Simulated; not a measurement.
# CrCl₃ bilayer: how its atoms lie

CrCl₃ bilayer; a = 6.023 Å in the plane. The picture shows the structure after relaxing cell and atoms with PBE+U with D4 dispersion.

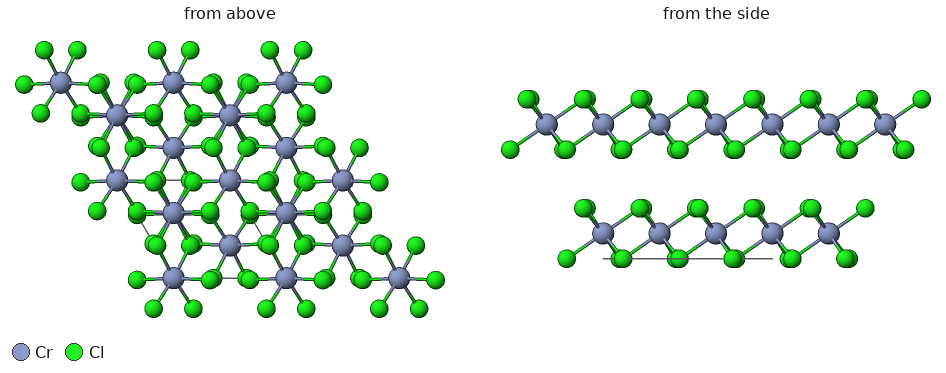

Two layers lie on one another. The gap between them, from the highest nuclei of one to the lowest of the next, measures 3.13 Å, and no bonds cross it. The closest atoms on its two sides are 3.69 Å apart. Around each Cr lie six Cl, at the corners of an octahedron, 2.37 Å away. Seen from above, the upper and lower neighbours of Cr show at different places, turned by about 60°, which tells the octahedron from a prism.

Run time: 14 min on 4 threads of Arm Neoverse V1, shared host (cell relaxation, PBE+U-D4, spin-polarised, CrCl3, 16 atoms, k-mesh 6×6×1, cutoff 420 eV).
